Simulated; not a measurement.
# Stack of 1T-ZrSSe under 1T-CdCl2, upper layer turned by 180° in a perpendicular field

What dipole does a perpendicular field induce in the stack of 1T-ZrSSe under 1T-CdCl2, upper layer turned by 180°, and does the gap follow? A positive field points along +c.

Program: an electronic-structure code. Level of theory: plane-wave DFT, PBE-D3(BJ), built-in PAW. Results are calculated unless marked as measured.

### Step 1. Set-up

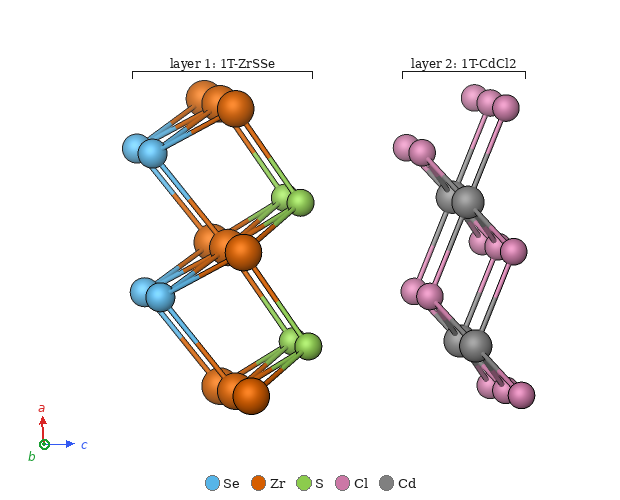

The starting structure, seen from the side, with the c axis across the page (selenium blue, zirconium orange, sulfur green, chlorine pink, cadmium grey). 2×2×1 cells are drawn. Bonds to atoms that aren't drawn are left out. Some periodic images of atoms are drawn too.

The cell holds 6 atoms: 1 Se, 1 Zr, 1 S, 2 Cl and 1 Cd. Its edges and angles: a = 3.825 Å, b = 3.825 Å, c = 47.241 Å, α = 90.0°, β = 90.0°, γ = 120.0°. Regions: layer 1: 1T-ZrSSe, 3 atoms (1 Se, 1 Zr and 1 S); layer 2: 1T-CdCl2, 3 atoms (2 Cl and 1 Cd). Vacuum lies along c.

### Step 2. Relaxing the slab

The starting cell is a guess, so the in-plane lattice and the atoms are relaxed first, with the slab cut off from its images along the normal.

input.yaml reads:

```yaml
crystal:
  lattice:
    - [3.825, 0.0, 0.0]
    - [-1.9125, 3.3125471695, 0.0]
    - [0.0, 0.0, 47.2411121621]
  atoms:
    - { symbol: Se, position: [0.6666666667, 0.3333333333, 0.413834457] }
    - { symbol: Zr, position: [0.0, 0.0, 0.4514009037] }
    - { symbol: S, position: [0.3333333333, 0.6666666667, 0.4837366593] }
    - { symbol: Cl, position: [0.6666666667, 0.3333333333, 0.5482990682] }
    - { symbol: Cd, position: [0.3333333333, 0.6666666667, 0.5672323056] }
    - { symbol: Cl, position: [0.0, 0.0, 0.586165543] }
  periodic: [true, true, false]
kpoints:
  mp_grid: { grid: [12, 12, 1] }
hamiltonian:
  xc: pbe
  dispersion: d3bj
scf:
  occupations: { method: fermi_dirac, width: 0.05 }
  convergence: { dr2_threshold: 1.0e-09 }
relax:
  f_tol: 0.004
  max_steps: 90
  cell: {}
output:
  write_potential: true
  write_density: true
  volumetric_format: npy
```

Command:

```sh
> dft run input.yaml --threads 2 --pin off --max-ram 4096MiB --backend cpu --events-out ev --progress --plain --runs-dir out
```

Numbers of over 12 decimals in the logs are rounded to 6 here.

Log:

```text
Warning: relax.cell: scf.convergence.dr2_threshold = 1e-9 eV is looser than the 1.82315433074e-10 eV advised for a relaxation that steers and ends on the stress (1e-10 eV for each atom of the cell: 6, times the square of relax.cell.stress_2d_tol = 0.05 N/m over 18.1 Å (the atoms' height at the walk's start and 5 Å past either face), 2.756e-2 GPa, over a crystal's default 0.05). What an SCF threshold leaves in a stress goes as its square root, and in the free energy as the threshold itself, and one threshold admits the most on a small cell: [figures from the program's tests cut] Set scf.convergence.dr2_threshold to 1.82315433074e-10 eV or tighter. [rest of the remark cut]
Engine: dft, x86_64-unknown-linux-gnu
Pseudopotentials: kind: paw
Pseudopotential: Se, paw, valence charge 16, recommended cutoff 420 eV (normal), Se.paw
Pseudopotential: Zr, paw, valence charge 12, recommended cutoff 420 eV (normal), Zr.paw
Pseudopotential: S, paw, valence charge 6, recommended cutoff 420 eV (normal), S.paw
Pseudopotential: Cl, paw, valence charge 7, recommended cutoff 420 eV (normal), Cl.paw
Pseudopotential: Cd, paw, valence charge 20, recommended cutoff 420 eV (normal), Cd.paw
Functional definition: PBE
  parameter kappa = 0.804
  parameter beta = 0.066725
  exchange = pbe_x(kappa = kappa, mu = beta*pi^2/3)
  correlation = pbe_c(beta = beta)
Crystal: 6 atoms, lattice volume = 598.568 Å³
Basis set: ecut = 420 eV, 11677 PW (Γ), exchange–correlation on 54×54×640 points (8 copies of the dense FFT grid, shifted against one another)
Bands: 41, of which v1, the nominal top of the filled ones, is band 34 counted from 1 (33 counted from 0)
Symmetry: 6 space group operations
Space group: P3m1 (ITA 156), of the structure as read, at distance tolerance 8.4e-5 Å
k-points: 19 of 144 (time reversal used)
Non-local potential: Se, projectors of the file, l = 0: 2, l = 1: 2, l = 2: 3, l = 3: 1
Non-local potential: Zr, projectors of the file, l = 0: 3, l = 1: 2, l = 2: 2, l = 3: 2
Non-local potential: S, projectors of the file, l = 0: 2, l = 1: 2, l = 2: 2
Non-local potential: Cl, projectors of the file, l = 0: 2, l = 1: 2, l = 2: 2
Non-local potential: Cd, projectors of the file, l = 0: 3, l = 1: 2, l = 2: 2, l = 3: 1
PAW form: soft (Blöchl's): semilocal exchange-correlation on the pseudo side does not see the compensation charge
PAW one-centre angular grid: Se, 590 points (default); XC on 64 Gauss nodes
PAW one-centre angular grid: Zr, 590 points (default); XC on 64 Gauss nodes
PAW one-centre angular grid: S, 110 points (default); XC on 64 Gauss nodes
PAW one-centre angular grid: Cl, 110 points (default); XC on 64 Gauss nodes
PAW one-centre angular grid: Cd, 590 points (default); XC on 64 Gauss nodes
Initial density: superposition of atomic densities (neutral atoms: chi_scale 0, normalization atom), corrected by the library's trained network
Initial wavefunctions: pseudopotential atomic-orbital guess
Functional: x = pbe(κ = 0.804, μ = 0.219515), c = pbe(β = 0.066725)
SCF iter   1: F=—  HF=-20974.778655 eV  |F-HF|=—  |Δ(HF+E_count)|=         —  Δρ=1.04e-3  dr2=2.87e-2  ethr=1.77e-3  ⟨swp⟩=15.5  Hψ=4970  notcnv=0  defer=4
preconditioner: auto → Resta (q_TF=auto, 1.899 Å⁻¹)  ε∞=2.0  [insulator: Δε(μ)=0.537 eV  Ē_g=9.667 eV  σ=0.050 eV  W_gap=0.99  n_scr=34 (ndim 8)  ℏωp=9.8 eV  f_vac=0.753  D(μ)=0.01/eV (n_scr^D=0)  ε∞_Penn≈2.0  vacuum switching on, ρ_ref=6.8e-3 e/Å³]
SCF iter   2: F=—  HF=-20974.780242 eV  |F-HF|=—  |Δ(HF+E_count)|=   1.59e-3  Δρ=9.71e-4  dr2=5.44e-2  ethr=4.23e-5  ⟨swp⟩=3.2  Hψ=1976  notcnv=0  defer=18
SCF iter   3: F=—  HF=-20974.775814 eV  |F-HF|=—  |Δ(HF+E_count)|=   4.43e-3  Δρ=4.83e-4  dr2=7.98e-3  ethr=4.23e-5  ⟨swp⟩=2.5  Hψ=1027  notcnv=0  defer=18
SCF iter   4: F=—  HF=-20974.775255 eV  |F-HF|=—  |Δ(HF+E_count)|=   5.59e-4  Δρ=1.67e-4  dr2=5.66e-4  ethr=1.17e-5  ⟨swp⟩=1.9  Hψ=1121  notcnv=0  defer=18
SCF iter   5: F=—  HF=-20974.775400 eV  |F-HF|=—  |Δ(HF+E_count)|=   1.45e-4  Δρ=7.87e-5  dr2=5.07e-5  ethr=8.32e-7  ⟨swp⟩=3.0  Hψ=1402  notcnv=0  defer=18
SCF iter   6: F=—  HF=-20974.775381 eV  |F-HF|=—  |Δ(HF+E_count)|=   1.87e-5  Δρ=5.05e-5  dr2=5.40e-5  ethr=7.45e-8  ⟨swp⟩=3.3  Hψ=1567  notcnv=0  defer=18
SCF iter   7: F=—  HF=-20974.775366 eV  |F-HF|=—  |Δ(HF+E_count)|=   1.53e-5  Δρ=1.57e-5  dr2=2.72e-6  ethr=7.45e-8  ⟨swp⟩=2.2  Hψ=975  notcnv=0  defer=18
SCF iter   8: F=—  HF=-20974.775494 eV  |F-HF|=—  |Δ(HF+E_count)|=   1.28e-4  Δρ=5.06e-6  dr2=1.51e-7  ethr=4.01e-9  ⟨swp⟩=3.0  Hψ=1363  notcnv=0  defer=18
SCF iter   9: F=—  HF=-20974.775494 eV  |F-HF|=—  |Δ(HF+E_count)|=   1.03e-7  Δρ=1.79e-6  dr2=2.11e-8  ethr=2.22e-10  ⟨swp⟩=2.9  Hψ=1685  notcnv=0  defer=18
SCF iter  10: F=—  HF=-20974.775494 eV  |F-HF|=—  |Δ(HF+E_count)|=  7.35e-10  Δρ=4.62e-7  dr2=1.41e-9  ethr=3.11e-11  ⟨swp⟩=2.9  Hψ=1647  notcnv=0  defer=18
SCF iter  11: F=-20974.775494 eV  HF=-20974.775494 eV  |F-HF|=2.11e-10  |Δ(HF+E_count)|=  8.37e-10  Δρ=1.37e-7  dr2=1.19e-10  ethr=1.47e-12  ⟨swp⟩=11.6  Hψ=5886  notcnv=0
SCF 1 converged in 11 iterations: F = -20974.775494 eV  dr2 = 1.19e-10
  greatest PAW one-centre occupation: 1.000 electrons in one spin orbital (limit 2), on the Cd atom at site 4 (counted from 0), in its partial waves of l = 0
relax step   1: F+E_penalty+E_count = -20974.77549369 eV  Δ(F+E_penalty+E_count) = +0.000e0 eV  max|allowed force component| = 4.752e0 eV/Å  Δτ_max = 0.0000 Å  P = +12.154 N/m  Ω = 598.568 Å³  fix = [c, alpha, beta]  reactions: c +0.000 N/m  (11 SCF iters, accepted)
Crystal: 6 atoms, lattice volume = 604.032 Å³
Basis set: ecut = 420 eV, 11785 PW (Γ), exchange–correlation on 54×54×640 points (8 copies of the dense FFT grid, shifted against one another)
Initial density: handed on by an earlier stage of this run
Initial wavefunctions: those handed on with the density
iter 1 solved again at ethr=1.41e-4 eV; its pass at ethr=3.10e-3 eV (dr2=9.62e-2 eV) is discarded
SCF iter   1: F=—  HF=-20976.534025 eV  |F-HF|=—  |Δ(HF+E_count)|=         —  Δρ=3.26e-3  dr2=1.03e-1  ethr=1.41e-4  ⟨swp⟩=3.5  Hψ=4681  notcnv=0
preconditioner: auto → Resta (q_TF=auto, 1.896 Å⁻¹)  ε∞=2.1  [insulator: Δε(μ)=0.734 eV  Ē_g=9.443 eV  σ=0.050 eV  W_gap=1.00  n_scr=46 (ndim 8)  ℏωp=9.8 eV  f_vac=0.752  D(μ)=0.00/eV (n_scr^D=0)  ε∞_Penn≈2.1  vacuum switching on, ρ_ref=6.5e-3 e/Å³]
SCF iter   2: F=—  HF=-20976.514411 eV  |F-HF|=—  |Δ(HF+E_count)|=   1.96e-2  Δρ=1.76e-3  dr2=2.54e-2  ethr=1.41e-4  ⟨swp⟩=3.3  Hψ=1786  notcnv=0  defer=8
[...]
SCF iter   8: F=—  HF=-20977.314536 eV  |F-HF|=—  |Δ(HF+E_count)|=   1.26e-4  Δρ=4.88e-6  dr2=1.60e-7  ethr=1.67e-9  ⟨swp⟩=3.2  Hψ=1619  notcnv=0  defer=5
SCF iter   9: F=—  HF=-20977.314536 eV  |F-HF|=—  |Δ(HF+E_count)|=   6.60e-8  Δρ=1.35e-6  dr2=1.72e-8  ethr=2.36e-10  ⟨swp⟩=2.9  Hψ=1495  notcnv=0  defer=5
SCF iter  10: F=—  HF=-20977.314536 eV  |F-HF|=—  |Δ(HF+E_count)|=   7.73e-9  Δρ=4.10e-7  dr2=1.52e-9  ethr=2.53e-11  ⟨swp⟩=2.9  Hψ=1460  notcnv=0  defer=5
SCF iter  11: F=-20977.314536 eV  HF=-20977.314536 eV  |F-HF|=3.06e-10  |Δ(HF+E_count)|=   2.03e-9  Δρ=1.58e-7  dr2=1.66e-10  ethr=1.47e-12  ⟨swp⟩=11.3  Hψ=5594  notcnv=0
SCF 3 converged in 11 iterations: F = -20977.314536 eV  dr2 = 1.66e-10
relax step   3: F+E_penalty+E_count = -20977.31453603 eV  Δ(F+E_penalty+E_count) = -8.041e-1 eV  max|allowed force component| = 1.203e0 eV/Å  Δτ_max = 0.1947 Å  P = +0.344 N/m  Ω = 599.809 Å³  energy of the carried Pulay correction = -4.294e-5 eV  fix = [c, alpha, beta]  reactions: c +0.000 N/m  (11 SCF iters, accepted)
[...]
relax step   4: F+E_penalty+E_count = -20977.54427096 eV  Δ(F+E_penalty+E_count) = -2.297e-1 eV  max|allowed force component| = 2.626e-1 eV/Å  Δτ_max = 0.1942 Å  P = -0.437 N/m  Ω = 586.637 Å³  energy of the carried Pulay correction = +4.176e-4 eV  fix = [c, alpha, beta]  reactions: c -0.000 N/m  (10 SCF iters, accepted)
[...]
relax step   5: F+E_penalty+E_count = -20977.57440829 eV  Δ(F+E_penalty+E_count) = -3.014e-2 eV  max|allowed force component| = 8.836e-2 eV/Å  Δτ_max = 0.1933 Å  P = -0.308 N/m  Ω = 580.126 Å³  energy of the carried Pulay correction = +6.490e-4 eV  fix = [c, alpha, beta]  reactions: c -0.000 N/m  (13 SCF iters, accepted)
[...]
relax step   6: F+E_penalty+E_count = -20977.57636879 eV  Δ(F+E_penalty+E_count) = -1.960e-3 eV  max|allowed force component| = 6.404e-2 eV/Å  Δτ_max = 0.0240 Å  P = -0.129 N/m  Ω = 574.322 Å³  energy of the carried Pulay correction = +8.575e-4 eV  fix = [c, alpha, beta]  reactions: c -0.000 N/m  (9 SCF iters, accepted)
[...]
relax step   7: F+E_penalty+E_count = -20977.57694266 eV  Δ(F+E_penalty+E_count) = -5.739e-4 eV  max|allowed force component| = 3.617e-2 eV/Å  Δτ_max = 0.0184 Å  P = +0.202 N/m  Ω = 574.027 Å³  energy of the carried Pulay correction = +8.681e-4 eV  fix = [c, alpha, beta]  reactions: c +0.000 N/m  (9 SCF iters, accepted)
[...]
relax step   8: F+E_penalty+E_count = -20977.57714029 eV  Δ(F+E_penalty+E_count) = -1.976e-4 eV  max|allowed force component| = 1.681e-3 eV/Å  Δτ_max = 0.0045 Å  P = +0.000 N/m  Ω = 575.050 Å³  energy of the carried Pulay correction = +8.312e-4 eV  fix = [c, alpha, beta]  reactions: c +0.000 N/m  (8 SCF iters, accepted)
Initial wavefunctions: pseudopotential atomic-orbital guess (no wavefunctions were taken with the density)
iter 1 solved again at ethr=1.67e-7 eV; its pass at ethr=3.10e-3 eV (dr2=1.14e-4 eV) is discarded
SCF iter   1: F=—  HF=-20977.576295 eV  |F-HF|=—  |Δ(HF+E_count)|=         —  Δρ=3.04e-5  dr2=8.37e-7  ethr=1.67e-7  ⟨swp⟩=5.3  Hψ=8567  notcnv=0
preconditioner: auto → Resta (q_TF=auto, 1.911 Å⁻¹)  ε∞=2.1  [insulator: Δε(μ)=0.786 eV  Ē_g=9.706 eV  σ=0.050 eV  W_gap=1.00  n_scr=28 (ndim 8)  ℏωp=10.0 eV  f_vac=0.737  D(μ)=0.00/eV (n_scr^D=0)  ε∞_Penn≈2.1  vacuum switching on, ρ_ref=6.8e-3 e/Å³]
SCF iter   2: F=—  HF=-20977.576358 eV  |F-HF|=—  |Δ(HF+E_count)|=   6.25e-5  Δρ=1.41e-5  dr2=2.16e-7  ethr=1.23e-9  ⟨swp⟩=3.3  Hψ=1872  notcnv=0
SCF iter   3: F=—  HF=-20977.576358 eV  |F-HF|=—  |Δ(HF+E_count)|=   2.46e-7  Δρ=4.02e-6  dr2=4.54e-8  ethr=3.18e-10  ⟨swp⟩=2.7  Hψ=1262  notcnv=0
SCF iter   4: F=—  HF=-20977.576358 eV  |F-HF|=—  |Δ(HF+E_count)|=   2.61e-8  Δρ=1.48e-6  dr2=1.17e-7  ethr=6.67e-11  ⟨swp⟩=2.9  Hψ=1621  notcnv=0
SCF iter   5: F=-20977.576358 eV  HF=-20977.576358 eV  |F-HF|=3.06e-10  |Δ(HF+E_count)|=   1.17e-8  Δρ=4.25e-7  dr2=3.14e-10  ethr=1.47e-12  ⟨swp⟩=16.5  Hψ=7215  notcnv=0
SCF 9 converged in 5 iterations: F = -20977.576358 eV  dr2 = 3.14e-10
relax step   9: F+E_penalty+E_count = -20977.57635823 eV  Δ(F+E_penalty+E_count) = +7.821e-4 eV  max|allowed force component| = 1.692e-3 eV/Å  Δτ_max = 0.0000 Å  P = -0.002 N/m  Ω = 575.050 Å³  fix = [c, alpha, beta]  reactions: c -0.000 N/m  stress off target by 1.89e-3 N/m on what of the cell is left free  SCF on the basis re-selected at this cell (its energy is not comparable with the rows above)  (5 SCF iters)
basis re-selected at this cell: Δ(F+E_penalty+E_count) = +7.821e-4 eV, ΔP = -0.002 N/m vs the last step (what re-selecting the basis moved, of the pressure what is left beyond the Pulay correction that the steps carried, after the strain that the cell walked since its last selection, with what the two solves' SCF thresholds leave and, on support functions, any second-order correction that the steps lacked; it is no m [...]
SCF converged after 5 iterations
Free energy (F): -20977.576358 eV
Harris-Foulkes:  -20977.576358 eV  (|F-HF|=3.06e-10)
Internal energy: -20977.576341 eV  (E = F + TS)
E sigma→0 (E₀):  -20977.576350 eV
Entropy (-TS):   -0.000017 eV (-0.003 meV/atom)
Fermi energy:    -5.526752 eV
--- Per-component energies (eV) ---
  E_band       = -1973.715464
  E_kinetic    = 1384.943991
  E_local      = -281007.837564  (includes V_loc(G=0)·N_el)
  E_nonlocal   = -397.182182
  E_hartree    = 139645.014590
  E_xc         = -754.061989
  E_vxc        = -842.194775  (∫ρ·V_xc dr)
  E_paw        = -10868.183819  (= ΣΔE_a)
  E_vpaw       = -401.471844  (= ΣTr[D̂ρ^β])
  E_aug_tail   = -0.000374  (compensation charges beyond the density's cutoff)
  E_ewald      = 131021.278869
  E_disp       = -1.547861  (pairwise vdW)
  E_smearing   = -0.000017  (= −TS)
  E_closure    = -0.000000  (closes the sum)
  Σ components = -20977.576358   (vs F -20977.576358, Δ=0.00e0)
--- Forces (eV/Å), atoms counted from 1 ---
  atom   1  Se    -0.00000000     0.00000000     0.00152849
  atom   2  Zr     0.00000000    -0.00000000    -0.00169170
  atom   3  S      0.00000000    -0.00000000     0.00056290
  atom   4  Cl    -0.00000000     0.00000000    -0.00162318
  atom   5  Cd     0.00000000    -0.00000000     0.00107319
  atom   6  Cl     0.00000000    -0.00000000     0.00015135
  max |Σ_I F_I| component: 1.06e-6 eV/Å
--- 2D stress c σ (N/m, compression-positive) ---
       -0.001892       0.000000      -0.000000
        0.000000      -0.001892      -0.000000
       -0.000000      -0.000000      -0.000000
  P = ½ c Tr σ = -0.0019 N/m
--- Band table (eV; the first three rows and the last of 19) ---
  k-point 0: bands = [... 30 lower, -7.9461, -6.8949, -5.8932, -5.8932, -4.6190, -4.6190, -3.9796, -3.5879, ... 3 higher]
  k-point 1: bands = [... 30 lower, -7.9643, -6.7767, -6.3857, -6.1210, -4.5384, -4.3539, -3.8166, -3.4328, ... 3 higher]
  k-point 2: bands = [... 30 lower, -8.0022, -7.4058, -6.5038, -6.4988, -4.6062, -3.8839, -3.4500, -3.1642, ... 3 higher]
  k-point 18: bands = [... 30 lower, -8.3731, -8.0204, -7.8127, -7.7400, -3.9369, -3.3814, -3.1095, -2.5877, ... 3 higher]
  the weakly bound empty levels are not read free of the cell's end (no_gap_told)
--- Relaxed structure (8 steps of the walk, 8 accepted, 1 SCFs on fresh bases) ---
  F+E_penalty+E_count = -20977.57635823 eV   max|allowed force component| = 1.692e-3 eV/Å   (the final SCF, on the basis selected at the relaxed cell)
  cell:  # Å, volume = 575.0503 Å³
    - [3.749104, -5.617407967618926e-18, 0]
    - [-1.874552, 3.246820, 0]
    - [0, 0, 47.2411121621]
  atoms:
    - { symbol: Se, position: [0.666667, 0.333333, 0.413101] }
    - { symbol: Zr, position: [3.518383639829245e-18, 0, 0.447552] }
    - { symbol: S, position: [0.333333, 0.666667, 0.476601] }
    - { symbol: Cl, position: [0.666667, 0.333333, 0.539371] }
    - { symbol: Cd, position: [0.333333, 0.666667, 0.571075] }
    - { symbol: Cl, position: [-1.5361026179632718e-17, 0, 0.602970] }
```

It took 7.9 min on 2 threads of Intel Xeon at 2.50GHz (Skylake/Cascade Lake), shared host; peak memory 1 GiB; 15 min of CPU time.

The steps of the relaxation:

| step | energy less that of the first step (eV) | largest force component (eV/Å) | volume (Å³) |
| --- | --- | --- | --- |
| 1 | 0.0000 | 4.7516 | 598.57 |
| 2 | -1.7349 | 2.7232 | 604.03 |
| 3 | -2.5390 | 1.2034 | 599.81 |
| 4 | -2.7688 | 0.2626 | 586.64 |
| 5 | -2.7989 | 0.0884 | 580.13 |
| 6 | -2.8009 | 0.0640 | 574.32 |
| 7 | -2.8014 | 0.0362 | 574.03 |
| 8 | -2.8016 | 0.0017 | 575.05 |
| 9* | -2.8009 | 0.0017 | 575.05 |

Relaxation steps marked * repeat the geometry before them on a plane-wave basis chosen anew for their cell, so energy and pressure can jump there.

The run keeps the 6 symmetry operations that it works with, so distortions that break them were not tested.

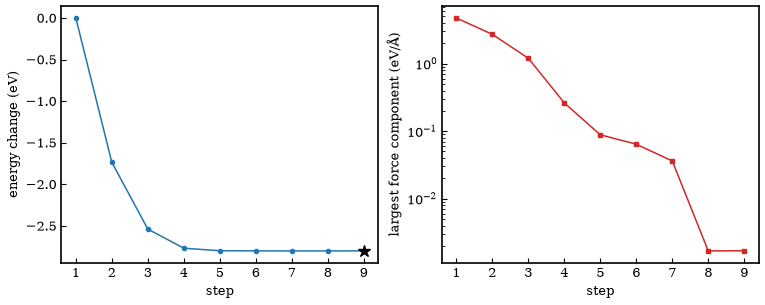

Energy and largest force along the relaxation. Stars mark steps on a basis chosen anew.

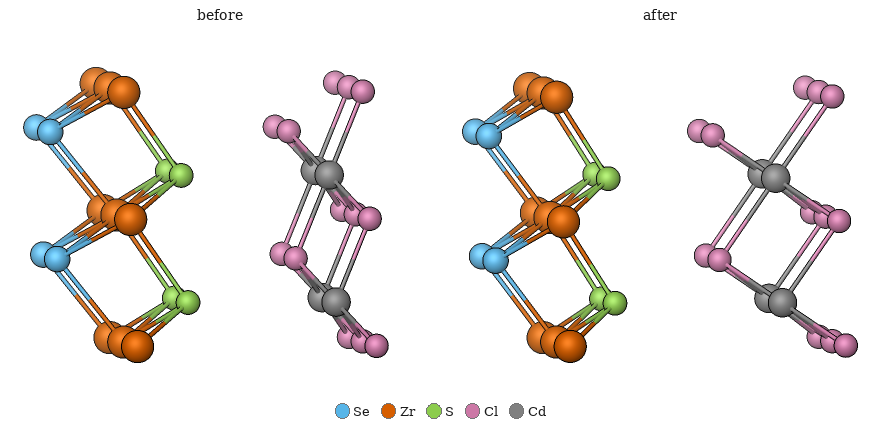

Before and after, at one scale. Bonds to atoms that aren't drawn are left out.

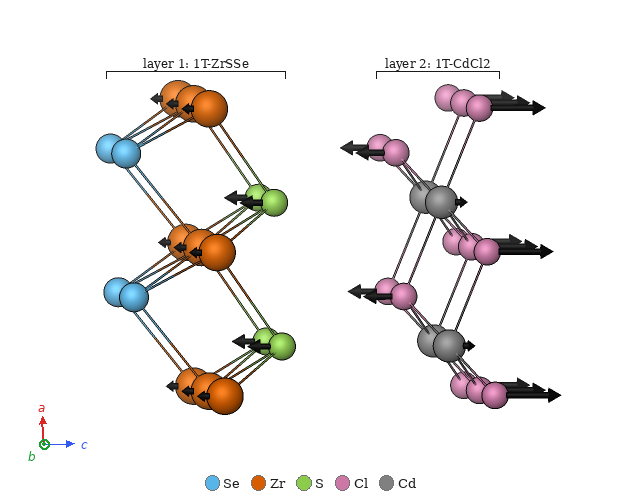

Displacements in the relaxation, exaggerated, measured against the changing cell; the longest in the cell stands for 0.79 Å. Bonds to atoms that aren't drawn are left out. 2×2×1 cells are drawn. Some periodic images of atoms are drawn too.

| cell as run | before | after | change |
| --- | --- | --- | --- |
| a (Å) | 3.825 | 3.749 | -2.0 % |
| b (Å) | 3.825 | 3.749 | -2.0 % |

The atoms that moved most (Å, along periodic axes as changes of fractional coordinates times the final cell, across vacuum about the mean position):

| atom | dx | dy | dz | length |
| --- | --- | --- | --- | --- |
| Cl6 | 0.000 | 0.000 | 0.794 | 0.794 |
| Cl4 | 0.000 | 0.000 | -0.422 | 0.422 |
| S3 | 0.000 | 0.000 | -0.337 | 0.337 |
| Zr2 | 0.000 | 0.000 | -0.182 | 0.182 |
| Cd5 | 0.000 | 0.000 | 0.182 | 0.182 |
| Se1 | 0.000 | 0.000 | -0.035 | 0.035 |

The relaxed structure:

```xyz
6
Lattice="3.7491 0.0000 0.0000 -1.8746 3.2468 0.0000 0.0000 0.0000 47.2411" Properties=species:S:1:pos:R:3
Se    1.8746    1.0823   19.5153
Zr    0.0000    0.0000   21.1429
S     0.0000    2.1645   22.5151
Cl    1.8746    1.0823   25.4805
Cd    0.0000    2.1645   26.9782
Cl    0.0000    0.0000   28.4850
```

The lattice constant a goes from 3.825 to 3.749 Å.

(Part 1 of 2 ends here.)

[Logs are printed without paths, hosts, clocks, repeated set-up lines and the standing remarks that a program may print on its own settings, such as how far it seeks lower states.]

[Hosts, paths, dates, database ids (printed as entryN), source tags and the programs' standing remarks are cut or masked in the printed files.]

[Maps of the electrostatic potential energy from the program leave out the sawtooth potential of an applied field or a dipole correction, so their vacuum need not be flat; planar profiles and work functions include it.]
